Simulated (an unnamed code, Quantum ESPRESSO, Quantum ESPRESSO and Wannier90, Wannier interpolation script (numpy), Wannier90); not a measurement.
**2H CoCl2 monolayer: anomalous Hall and Nernst conductivities from Wannier functions**

Wanted: a Wannier model of 2H CoCl2 monolayer with spin–orbit coupling, checked against the run, and its Hall response.

Calculated with Quantum ESPRESSO and Wannier90; PBE, plane waves, spinors with spin–orbit coupling; Wannier interpolation.

## Step 1: The structure

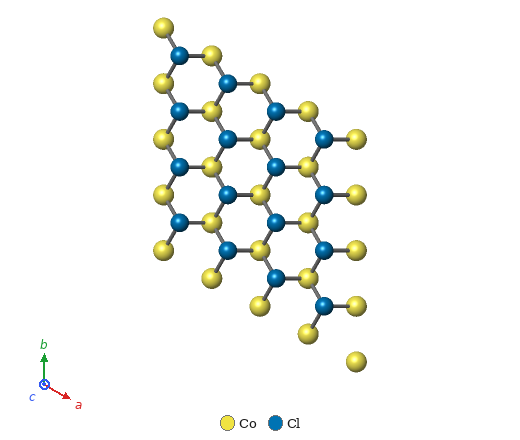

Start, viewed from above; cobalt yellow, chlorine blue. 4×4×1 cells are drawn. Bonds to atoms that aren't drawn are left out. Some periodic images of atoms are drawn too.

The cell holds 3 atoms: 1 Co and 2 Cl. Cell: a = 2.905 Å, b = 2.905 Å, c = 15.950 Å, α = 90.0°, β = 90.0°, γ = 120.0°. own sheet built from covalent radii, 13 A of vacuum; start for a relaxation. Vacuum lies along c.

 

## Step 2: Coarse relaxation

The built sheet is only a guess, so atoms and in-plane cell are relaxed first, cheaply: no spin–orbit coupling and a coarse mesh. The height of the cell is held.

input.yaml

```yaml
crystal:
  lattice:
    - [2.90472, 0.0, 0.0]
    - [-1.45236, 2.515561, 0.0]
    - [0.0, 0.0, 15.95]
  atoms:
    - { symbol: Co, position: [0.0, 0.0, 0.5], spin: 3.0 }
    - { symbol: Cl, position: [0.33333333, 0.66666667, 0.59257106] }
    - { symbol: Cl, position: [0.33333333, 0.66666667, 0.40742894] }
magnetization:
  spin_polarized: true
kpoints:
  mp_grid: { grid: [7, 7, 1] }
scf:
  occupations: { method: fermi_dirac, width: 0.05 }
  max_iter: 100
  lower_state_search: "off"
hamiltonian:
  xc: pbe
  pseudopotentials: { kind: paw, paw: { folder: soft_1 } }
relax:
  adjacent_minimum: "off"
  f_tol: 0.05
  max_steps: 40
  cell: { fix: [c, alpha, beta] }
```

Launch:

```sh
dft run input.yaml --threads 4 --pin off --max-ram 10240MiB --backend cpu --events-out ev --progress --plain --runs-dir out
```

Numbers of over 12 decimals in the logs are rounded to 6 here.

What it wrote:

```text
Engine: dft, aarch64-unknown-linux-gnu
Pseudopotentials: kind: paw
Pseudopotential: Co, paw, valence charge 17, recommended cutoff 420 eV (normal), soft_1/Co.paw
Pseudopotential: Cl, paw, valence charge 7, recommended cutoff 420 eV (normal), soft_1/Cl.paw
Functional definition: PBE
  parameter kappa = 0.804
  parameter beta = 0.066725
[...]
cell:  # Å, volume = 157.5201 Å³
    - [3.376933, 0, 0]
    - [-1.688466, 2.924509, 0]
    - [0, 0, 15.95]
  atoms:
    - { symbol: Co, position: [3.7007434429898756e-17, 3.2895496857430816e-17, 0.5] }
    - { symbol: Cl, position: [0.333333, 0.666667, 0.593697] }
    - { symbol: Cl, position: [0.333333, 0.666667, 0.406303] }
[key lines of the parts left out:]
SCF converged after 11 iterations
Magnetization: 3.0000 μB (17.0000 up, 14.0000 down)
Free energy (F): -7286.394253 eV
Fermi energy:    -1.239326 eV
P = ⅓ Tr σ = -0.0025 GPa (-0.025 kbar)
```

Run time: 12 s. Hardware: 4 threads of Arm Neoverse V2, shared host; peak memory 0.42 GiB; 42 s of CPU time.

Relaxation path:

| step | energy less that of the first step (eV) | largest force component (eV/Å) | pressure (GPa) | volume (Å³) |
| --- | --- | --- | --- | --- |
| 1 | 0.0000 | 2.4160 | 13.68 | 116.55 |
| 2 | -0.9406 | 1.1310 | 6.95 | 128.47 |
| 3 | -1.3984 | 0.3571 | 2.78 | 140.77 |
| 4 | -1.5350 | 0.1836 | 0.52 | 152.74 |
| 5 | -1.5400 | 0.0205 | 0.03 | 154.30 |
| 6 | -1.5400 | 0.0007 | -0.03 | 154.48 |
| 7* | -1.5715 | 0.0044 | 0.32 | 154.48 |
| 8 | -1.5757 | 0.0065 | 0.08 | 156.89 |
| 9 | -1.5758 | 0.0001 | 0.00 | 157.52 |
| 10* | -1.5761 | 0.0001 | 0.00 | 157.52 |

Relaxation steps marked * repeat the geometry before them on a plane-wave basis chosen anew for their cell, so energy and pressure can jump there.

Forces are held to the 12 operations that the run works with; a distortion that breaks them can't arise in this run.

| cell as run | before | after | change |
| --- | --- | --- | --- |
| a (Å) | 2.905 | 3.377 | +16.3 % |
| b (Å) | 2.905 | 3.377 | +16.3 % |

The atoms that moved most (Å, along periodic axes as changes of fractional coordinates times the final cell, across vacuum about the mean position):

| atom | dx | dy | dz | length |
| --- | --- | --- | --- | --- |
| Cl2 | 0.000 | 0.000 | 0.018 | 0.018 |
| Cl3 | 0.000 | 0.000 | -0.018 | 0.018 |

The relaxed structure:

```xyz
3
Lattice="3.3769 0.0000 0.0000 -1.6885 2.9245 0.0000 0.0000 0.0000 15.9500" Properties=species:S:1:pos:R:3
Co    0.0000    0.0000    7.9750
Cl    0.0000    1.9497    9.4695
Cl    0.0000    1.9497    6.4805
```

## Step 3: Relaxation

A finer mesh and a tighter force limit finish the relaxation; a new start also renews the basis for the changed cell.

input.yaml, the sections that differ from step 2:

```yaml
crystal:
  lattice:
    - [3.3769326168, 0.0, 0.0]
    - [-1.6884663084, 2.924509433, 0.0]
    - [0.0, 0.0, 15.95]
  atoms:
    - { symbol: Co, position: [0.0, 0.0, 0.5], spin: 3.0 }
    - { symbol: Cl, position: [0.3333333333, 0.6666666667, 0.5936965147] }
    - { symbol: Cl, position: [0.3333333333, 0.6666666667, 0.4063034853] }
kpoints:
  mp_grid: { grid: [8, 8, 1] }
relax:
  adjacent_minimum: "off"
  f_tol: 0.01
  max_steps: 60
  cell: { fix: [c, alpha, beta] }
# magnetization, scf, hamiltonian: as in step 2
```

What it wrote:

```text
[...]
Crystal: 3 atoms, lattice volume = 157.520 Å³
Basis set: ecut = 420 eV, 3113 PW (Γ), exchange–correlation on 48×48×216 points (8 copies of the dense FFT grid, shifted against one another)
Bands: 21, of which v1, the nominal top of the filled ones, is band 16 counted from 1 (15 counted from 0)
Symmetry: 12 space group operations
[...]
--- Relaxed structure (1 steps of the walk, 1 accepted, 1 SCFs on fresh bases) ---
[...]
cell:  # Å, volume = 157.5201 Å³
    - [3.376933, 0.0, 0.0]
    - [-1.688466, 2.924509, 0.0]
    - [0.0, 0.0, 15.95]
  atoms:
    - { symbol: Co, position: [0.0, -2.8783559898885975e-17, 0.5] }
    - { symbol: Cl, position: [0.333333, 0.666667, 0.593697] }
    - { symbol: Cl, position: [0.333333, 0.666667, 0.406303] }
[key lines of the parts left out:]
SCF converged after 8 iterations
Magnetization: 3.0000 μB (17.0000 up, 14.0000 down)
Free energy (F): -7286.394308 eV
Fermi energy:    -1.238193 eV
P = ⅓ Tr σ = -0.0031 GPa (-0.031 kbar)
```

The job ended after 3.3 s (4 threads; peak memory 0.41 GiB; 12 s of CPU time).

Little changed from the start: no atom moved by 0.005 Å and no cell edge by 0.1 %.

The relaxations use PAW potentials, the runs below norm-conserving ones.

## Step 4: SCF on spinors

Without spin–orbit coupling the anomalous Hall conductivity of a collinear magnet vanishes, so the run uses two-component states. It also sets the energy scale for the windows of the Wannier step. With the coupling on, the direction of the moments lowers the symmetry and decides which components may be finite.

Starting order: parallel moments, majority spin along (0.00, 0.00, 1.00).

scf.in

```
&control
  calculation = 'scf', prefix = 'w', outdir = './tmp', pseudo_dir = './pseudo'
/
&system
  ibrav = 0, nat = 3, ntyp = 2
  ecutwfc = 82
  occupations = 'smearing', smearing = 'fd', degauss = 0.003675
  nbnd = 39
  noncolin = .true., lspinorb = .true.
  starting_magnetization(1) = 0.265, angle1(1) = 0.0000, angle2(1) = 0.0000
/
&electrons
  conv_thr = 1e-09, mixing_beta = 0.4, mixing_mode = 'plain', electron_maxstep = 100
/
CELL_PARAMETERS angstrom
 3.37693262 0.00000000 0.00000000
 -1.68846631 2.92450943 0.00000000
 0.00000000 0.00000000 15.95000000
ATOMIC_SPECIES
 Co 1.0 Co.upf
 Cl 1.0 Cl.upf
ATOMIC_POSITIONS crystal
 Co 0.00000000 -0.00000000 0.50000000
 Cl 0.33333333 0.66666667 0.59369651
 Cl 0.33333333 0.66666667 0.40630349
K_POINTS automatic
 7 7 1 0 0 0
```

Launch:

```sh
OMP_NUM_THREADS=1 mpirun -n 4 pw.x -nk 4 -in scf.in > scf.out
```

What it wrote:

```text
[excerpt: banner, timings and solver notes left out]
Program PWSCF v.7.5 starts
     bravais-lattice index     =            0
     lattice parameter (alat)  =       6.3815  a.u.
     unit-cell volume          =    1062.9986 (a.u.)^3
     number of atoms/cell      =            3
     number of atomic types    =            2
     number of electrons       =        31.00
     number of Kohn-Sham states=           39
     kinetic-energy cutoff     =      82.0000  Ry
     charge density cutoff     =     328.0000  Ry
     scf convergence threshold =      1.0E-09
     mixing beta               =       0.4000
     number of iterations used =            8  plain     mixing
     Exchange-correlation= PBE
                           (   1   4   3   4   0   0   0)
     Noncollinear calculation with spin-orbit
     celldm(1)=   6.381478  celldm(2)=   0.000000  celldm(3)=   0.000000
     celldm(4)=   0.000000  celldm(5)=   0.000000  celldm(6)=   0.000000
     crystal axes: (cart. coord. in units of alat)
               a(1) = (   1.000000   0.000000   0.000000 )
               a(2) = (  -0.500000   0.866025   0.000000 )
               a(3) = (   0.000000   0.000000   4.723221 )
     reciprocal axes: (cart. coord. in units 2 pi/alat)
               b(1) = (  1.000000  0.577350 -0.000000 )
               b(2) = (  0.000000  1.154701  0.000000 )
               b(3) = (  0.000000 -0.000000  0.211720 )
     PseudoPot. # 1 for Co read from file:
     ./pseudo/Co.upf
     Pseudo is Norm-conserving + core correction, Zval = 17.0
     Generated using ONCVPSP code by D. R. Hamann
     PseudoPot. # 2 for Cl read from file:
     ./pseudo/Cl.upf
     Pseudo is Norm-conserving + core correction, Zval =  7.0
     Generated using ONCVPSP code by D. R. Hamann
     atomic species   valence    mass     pseudopotential
     Co               17.00     1.00000     Co( 1.00)
     Cl                7.00     1.00000     Cl( 1.00)
     12 Sym. Ops. (no inversion) found
   Cartesian axes
     site n.     atom                  positions (alat units)
         1        Co     tau(   1) = (   0.0000000   0.0000000   2.3616106  )
         2        Cl     tau(   2) = (  -0.0000000   0.5773503   2.8041600  )
         3        Cl     tau(   3) = (  -0.0000000   0.5773503   1.9190613  )
     number of k points=    12  Fermi-Dirac smearing, width (Ry)=  0.0037
                       cart. coord. in units 2pi/alat
        k(    1) = (   0.0000000   0.0000000   0.0000000), wk =   0.0204082
[... cut ...]
    -3.7017  -3.0740  -2.9801  -2.8700  -2.4012  -2.1623  -1.1748  -1.1270
    -0.5509  -0.2185   3.5424   3.9350   4.9597   5.0776   5.3439
          k =-0.1429 0.4124 0.0000 ( 13342 PWs)   bands (ev):
   -97.8441 -95.3636 -62.0285 -61.5488 -60.5872 -58.8936 -58.3112 -57.9860
   -16.9280 -16.6482 -16.3538 -16.0495  -6.9114  -6.6068  -6.3499  -6.2913
    -5.9776  -5.6278  -5.6254  -5.0565  -4.6619  -4.6064  -4.5352  -4.0845
    -3.7042  -3.3093  -3.0219  -2.7769  -2.3735  -2.1747  -1.3398  -1.1726
    -0.3360  -0.0345   3.5281   3.9750   4.9466   5.2437   6.2356
          k =-0.1429 0.5774 0.0000 ( 13352 PWs)   bands (ev):
   -97.8441 -95.3636 -62.0291 -61.5488 -60.5879 -58.8942 -58.3111 -57.9869
   -16.7730 -16.4891 -16.2403 -15.9306  -7.2373  -6.9697  -6.5818  -6.2002
    -5.9936  -5.7984  -5.6669  -5.1227  -4.8481  -4.7994  -4.6913  -4.0815
    -3.7042  -3.3111  -3.1682  -2.5829  -2.3824  -2.0984  -1.4776  -1.1302
    -0.1461  -0.0349   3.1798   3.5710   4.6439   5.0204   6.6941
          k =-0.2857 0.4949 0.0000 ( 13315 PWs)   bands (ev):
   -97.8440 -95.3635 -62.0293 -61.5487 -60.5880 -58.8943 -58.3110 -57.9871
   -16.7388 -16.4531 -16.2131 -15.9023  -6.8342  -6.5982  -6.5768  -6.1903
    -5.8334  -5.7713  -5.7515  -5.5736  -5.5621  -5.1254  -4.9639  -4.1498
    -3.7054  -3.3301  -3.0292  -2.7890  -2.3804  -1.9759  -1.6114  -0.9996
    -0.2145  -0.0185   3.6146   3.9892   4.4941   4.8410   7.3565
     the Fermi energy is    -1.1803 ev
!    total energy              =    -371.71578668 Ry
     estimated scf accuracy    <          1.8E-10 Ry
     smearing contrib. (-TS)   =      -0.00223158 Ry
     internal energy E=F+TS    =    -371.71355510 Ry
     The total energy is F=E-TS. E is the sum of the following terms:
     one-electron contribution =   -1200.16543160 Ry
     hartree contribution      =     603.15292446 Ry
     xc contribution           =     -73.98347077 Ry
     ewald contribution        =     299.28242281 Ry
     total magnetization       =     0.00    -0.00     3.00 Bohr mag/cell
     absolute magnetization    =     3.05 Bohr mag/cell
     convergence has been achieved in  12 iterations
     XML data file, charge density, pseudopotentials, collected wavefunctions
     Called by init_run:
     Called by electrons:
     Called by c_bands:
     Called by *egterg:
     Called by h_psi:
     General routines
     Parallel routines
=------------------------------------------------------------------------------=
   JOB DONE.
=------------------------------------------------------------------------------=
=------------------------------------------------------------------------------=
   JOB DONE.
=------------------------------------------------------------------------------=
```

This step gave:

| Item | Value |
| --- | --- |
| Fermi energy | -1.180 eV |
| magnetization | 0, 0, 3 μB |
| absolute magnetization | 3.05 μB |

Spin moment in the sphere by atom:

| atom | x (μB) | y (μB) | z (μB) | size |
| --- | --- | --- | --- | --- |
| Co1 | 0.00 | 0.00 | 2.45 | 2.45 |
| Cl2 | 0.00 | 0.00 | 0.22 | 0.22 |
| Cl3 | 0.00 | 0.00 | 0.22 | 0.22 |

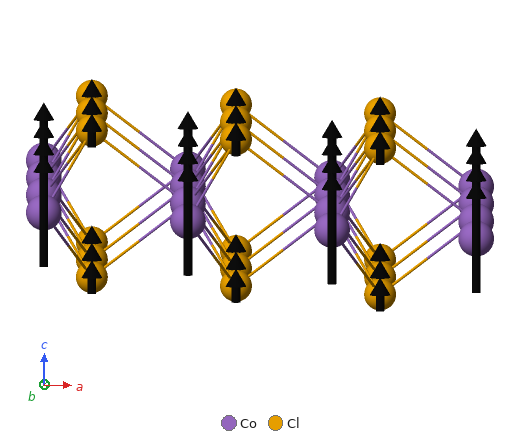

Spin moment in the sphere as arrows, the longest 2.45 μB. Each arrow also spans its atom, so small moments look longer than they are. Bonds to atoms that aren't drawn are left out. 3×3×1 cells are drawn. Some periodic images of atoms are drawn too.

The run ends ferromagnetic, in the typed pattern.

## Step 5: Reference path

A path that lies mostly off the mesh serves as the test of the interpolation.

bands.in

```
&control
  calculation = 'bands', prefix = 'w', outdir = './tmp', pseudo_dir = './pseudo', verbosity = 'low'
/
&system
  ibrav = 0, nat = 3, ntyp = 2
  ecutwfc = 82
  occupations = 'smearing', smearing = 'fd', degauss = 0.003675
  nbnd = 39
  noncolin = .true., lspinorb = .true.
  starting_magnetization(1) = 0.265, angle1(1) = 0.0000, angle2(1) = 0.0000
/
&electrons
  conv_thr = 1e-09, mixing_beta = 0.4, mixing_mode = 'plain', electron_maxstep = 100, diago_full_acc = .true.
/
CELL_PARAMETERS angstrom
 3.37693262 0.00000000 0.00000000
 -1.68846631 2.92450943 0.00000000
 0.00000000 0.00000000 15.95000000
ATOMIC_SPECIES
 Co 1.0 Co.upf
 Cl 1.0 Cl.upf
ATOMIC_POSITIONS crystal
 Co 0.00000000 -0.00000000 0.50000000
 Cl 0.33333333 0.66666667 0.59369651
 Cl 0.33333333 0.66666667 0.40630349
K_POINTS crystal_b
4
 0.00000000 0.00000000 0.00000000 10
 0.50000000 0.00000000 0.00000000 10
 0.33333333 0.33333333 0.00000000 10
 0.00000000 0.00000000 0.00000000 10
```

Launch:

```sh
OMP_NUM_THREADS=1 mpirun -n 4 pw.x -nk 4 -in bands.in > bands.out
```

What it wrote:

```text
[excerpt: banner, timings and solver notes left out]
[banner, memory and clock lines left out]
     bravais-lattice index     =            0
     lattice parameter (alat)  =       6.3815  a.u.
     unit-cell volume          =    1062.9986 (a.u.)^3
     number of atoms/cell      =            3
     number of atomic types    =            2
     number of electrons       =        31.00
     number of Kohn-Sham states=           39
     kinetic-energy cutoff     =      82.0000  Ry
     charge density cutoff     =     328.0000  Ry
     Exchange-correlation= PBE
[...]
-0.6223  -0.5186   2.2127   2.4928   4.3240   4.3278   4.3955
          k = 0.0000 0.0000 0.0000 ( 13293 PWs)   bands (ev):
   -97.8442 -95.3638 -62.0251 -61.5488 -60.5834 -58.8899 -58.3115 -57.9811
   -17.6189 -17.3536 -16.8709 -16.5881  -7.2015  -6.9328  -5.2263  -5.1762
    -5.1224  -5.0460  -4.2006  -4.1335  -4.0886  -3.8911  -3.5341  -3.4145
    -3.3981  -2.5674  -2.4689  -2.3911  -2.3864  -2.0066  -0.9198  -0.8474
    -0.6157  -0.5339   2.0711   2.3475   4.2457   4.2769   4.3258
     XML data file, pseudopotentials, collected wavefunctions
```

## Step 6: States on the Wannier mesh

This interface needs every point of a uniform mesh, without symmetry, and many empty states for the outer window.

nscf.in

```
&control
  calculation = 'nscf', prefix = 'w', outdir = './tmp', pseudo_dir = './pseudo', verbosity = 'low'
/
&system
  ibrav = 0, nat = 3, ntyp = 2
  ecutwfc = 82
  occupations = 'smearing', smearing = 'fd', degauss = 0.003675
  nbnd = 102
  noncolin = .true., lspinorb = .true.
  starting_magnetization(1) = 0.265, angle1(1) = 0.0000, angle2(1) = 0.0000
  nosym = .true., noinv = .true.
/
&electrons
  conv_thr = 1e-09, mixing_beta = 0.4, mixing_mode = 'plain', electron_maxstep = 100, diago_full_acc = .true.
/
CELL_PARAMETERS angstrom
 3.37693262 0.00000000 0.00000000
 -1.68846631 2.92450943 0.00000000
 0.00000000 0.00000000 15.95000000
ATOMIC_SPECIES
 Co 1.0 Co.upf
 Cl 1.0 Cl.upf
ATOMIC_POSITIONS crystal
 Co 0.00000000 -0.00000000 0.50000000
 Cl 0.33333333 0.66666667 0.59369651
 Cl 0.33333333 0.66666667 0.40630349
K_POINTS crystal
25
 0.0000000000 0.0000000000 0.0000000000 0.04000000
 0.0000000000 0.2000000000 0.0000000000 0.04000000
 0.0000000000 0.4000000000 0.0000000000 0.04000000
 ... (the rest of the uniform mesh)
```

Launch:

```sh
OMP_NUM_THREADS=1 mpirun -n 4 pw.x -nk 4 -in nscf.in > nscf.out
```

What it wrote:

```text
[excerpt: banner, timings and solver notes left out]
[banner, memory and clock lines left out]
     bravais-lattice index     =            0
     lattice parameter (alat)  =       6.3815  a.u.
     unit-cell volume          =    1062.9986 (a.u.)^3
     number of atoms/cell      =            3
     number of atomic types    =            2
     number of electrons       =        31.00
     number of Kohn-Sham states=          102
     kinetic-energy cutoff     =      82.0000  Ry
     charge density cutoff     =     328.0000  Ry
[...]
13.4516  13.4989  13.5152  13.6229  13.9413  14.0424  14.3986  14.4927
    14.5815  14.8194  14.8615  14.9254  14.9513  15.0020  15.2855  15.3681
    16.1638  16.3743  16.9969  17.2313  17.2734  17.3087  17.3808  17.4470
    18.1679  18.2845  18.3457  18.4746  18.4971  18.6761  19.9366  20.1024
    20.6013  20.6383  20.7186  20.7950  20.8259  20.9100
     the Fermi energy is    -1.1823 ev
     (compare with:    -1.1803 eV, computed in scf)
     XML data file, pseudopotentials, collected wavefunctions
```

## Step 7: Overlaps, projections and spin matrices

Overlaps between neighbouring points give spreads and the position operator; the spin matrices serve the spin current.

pw2wan.in

```
&inputpp
  outdir = './tmp', prefix = 'w', seedname = 'w'
  write_mmn = .true., write_amn = .true., write_spn = .true., spn_formatted = .true.
/
```

Launch:

```sh
OMP_NUM_THREADS=1 mpirun -n 4 pw2wannier90.x -in pw2wan.in > pw2wannier90.out
```

What it wrote:

```text
[excerpt: banner, timings and solver notes left out]
[banner, memory and clock lines left out]
     Reading nscf_save data
     ./tmp/w.save/
     IMPORTANT: XC functional enforced from input :
     Exchange-correlation= PBE
                           (   1   4   3   4   0   0   0)
     Any further DFT definition will be discarded
     Please, verify this is what you really want
     Reading collected, re-writing distributed wavefunctions
      Spin CASE ( non-collinear )
  Wannier mode is: standalone
  -----------------
  *** Reading nnkp
  -----------------
[...]
0.000000    0.000000    2.361611  2  1  1    1.000000
[... cut ...]
  *** Compute  A projections
  Number of local k points =       25
  AMN calculated
  ---------------
  *** Compute  M
  ---------------
  Number of local k points =       25
  MMN calculated
  ------------------
  *** Compute  Spin
  ------------------
  Number of local k points =       25
  SPIN calculated
  *** Orbital terms are not computed
  *** SHC terms are not computed
  ----------------
  *** Write bands
  ----------------
  *** Plot info is not printed
  *** Parity info is not printed
  ------------
  *** Stop pp
  ------------
     Internal routines:
     Internal routines:
```

(Part 1 of 3 ends here.)

[Logs and program files are shortened in this print: banners, set-up blocks, solver, clock and traceback lines can be left out without a mark of their own.]

[Logs are printed without paths, hosts, clocks, repeated set-up lines and the standing remarks that a program may print on its own settings, such as how far it seeks lower states.]

[Hosts, paths, dates, database ids (printed as entryN), source tags and the programs' standing remarks are cut or masked in the printed files.]

[Where a cell is said to come from a database of computed structures, the database is the Materials Project.]

[Lattice constants of own cells that a recipe calls measured were typed without a cited source.]
